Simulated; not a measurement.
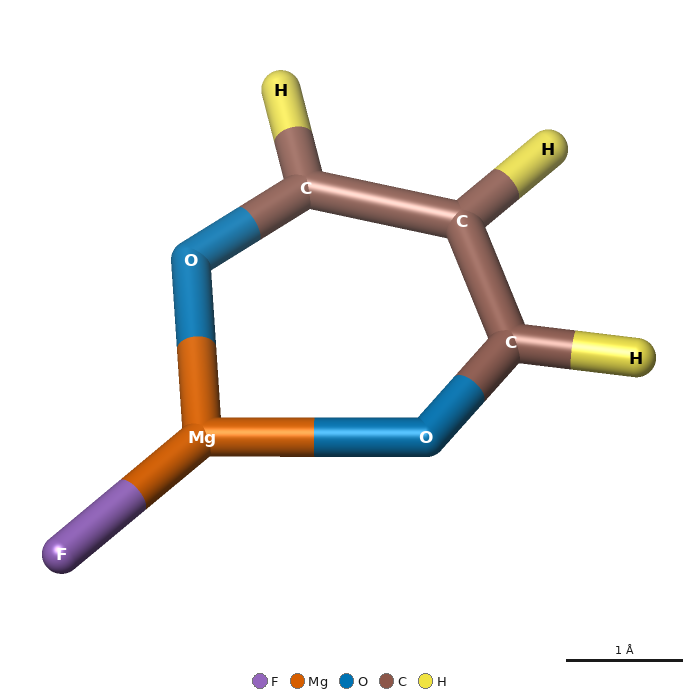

Starting geometry of the run.

The calculation was set up as follows.

```yaml
crystal:
  periodic: [false, false, false]
  atoms:
    - {symbol: F, position_ang: [1.626362, -3.377230, 0.301840]}
    - {symbol: Mg, position_ang: [0.868714, -1.798378, 0.160957]}
    - {symbol: O, position_ang: [-0.976226, -1.218087, 0.105965]}
    - {symbol: C, position_ang: [-1.347469, -0.016150, -0.001444]}
    - {symbol: C, position_ang: [-0.523936, 1.104133, -0.099416]}
    - {symbol: C, position_ang: [0.868374, 1.039052, -0.090351]}
    - {symbol: O, position_ang: [1.574100, -0.003587, 0.003738]}
    - {symbol: H, position_ang: [-2.431695, 0.155480, -0.018725]}
    - {symbol: H, position_ang: [-0.990359, 2.076237, -0.186746]}
    - {symbol: H, position_ang: [1.415235, 1.987428, -0.173020]}
basis:
  gaussian: {orbitals: "6-31G*"}
hamiltonian: {xc: {name: revPBE}, dispersion: d4}
md: {timestep: 1 fs, n_steps: 30, ensemble: nve, temperature: 1500, initial_velocities: maxwell_boltzmann, seed: 761}
```

Command:

```sh
dft run in.yaml --threads 4 --pin off --events-out ev --progress --plain --max-ram 11315MiB
```

Result (its end):

```
mean field -15413.48380970 eV, -566.4350823718 hartree, gradient 2.4e-5 eV, S^2 0.000000; 1 other end points of the search recorded, 0 dependent functions left out
the calculation of the forces begins
reference -15413.48387546 eV, -566.4350847885 hartree; 29, 29 occupied and 86, 86 virtual orbitals, 1225 factors
md step    30: t =    30.00 fs  T =   894.6 K  F+E_penalty+E_count = -15414.19067086 eV  E_kin = 0.925110 eV  conserved = -15413.26556045 eV  (33 SCF iters, 53 dispersion substeps)
Total energy: -15414.19073662 eV, -566.4610614570 hartree
Atom 0 at     1.458561    -3.367813    -0.066978 Å, force     0.020640     0.324409     0.365237 eV/Å
Atom 1 at     0.973618    -1.731568     0.464728 Å, force    -0.438040    -0.029387    -0.863069 eV/Å
Atom 2 at    -1.069072    -1.232252     0.347571 Å, force     0.989931    -1.168542     0.087019 eV/Å
Atom 3 at    -1.384072    -0.101156    -0.130407 Å, force    -0.772436    -0.035725     1.237249 eV/Å
Atom 4 at    -0.468475     0.938544    -0.420771 Å, force    -2.968728    -0.513023     0.114421 eV/Å
Atom 5 at     0.841362     1.030361    -0.091440 Å, force     1.928673    -0.505724    -0.564660 eV/Å
Atom 6 at     1.735084     0.105354     0.094350 Å, force    -0.594698    -0.368612     0.650429 eV/Å
Atom 7 at    -2.511780     0.111103    -0.037599 Å, force     1.099016     0.129090    -0.736508 eV/Å
Atom 8 at    -1.017070     1.849305    -0.483382 Å, force    -0.176413     1.268752    -0.543682 eV/Å
Atom 9 at     1.170916     2.055595    -0.124851 Å, force     0.912055     0.898761     0.253562 eV/Å
Dipole moment:    -0.330631     0.814711     0.396752 e Å
```

The run converged.

The run behind this (10 atoms in its input) took 43 s of wall time on 4 threads of Arm Neoverse V2. The host was shared with other jobs. The program was a development build.
